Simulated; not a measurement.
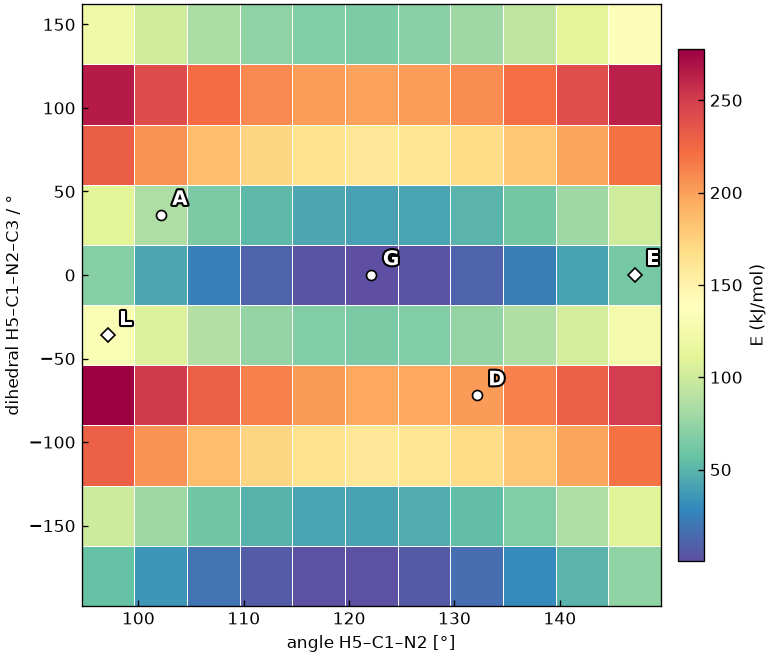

C₂H₃NS, SMILES C=NC=S. First axis: angle H5–C1–N2. Second axis: dihedral H5–C1–N2–C3. Nothing is relaxed (all other coordinates rigid). Grid: 11 × 10 points. Points are written as (first, second). All energies are given in kJ/mol relative to the relaxed molecule at the same level. Energies and slopes of some neighbouring points disagree (a jump in structure or state, or too coarse a mesh). The restricted reference is unstable at some or all points, so the energies there are unreliable. Theory: RHF-MP2, frozen core/def2-TZVP.

In the figure: one coloured cell a grid point, lettered points.

Question: Rank the lettered points by energy, lowest first.

Answer: G (0.6 kJ/mol), E (63 kJ/mol), A (85 kJ/mol), L (131 kJ/mol), D (203 kJ/mol).

Cost: the MP2/def2-TZVP run behind this (7 atoms in its input) needed 10 min on one thread of Intel Xeon 6975P-C (Granite Rapids). The host was shared with other jobs. The program was a development build.
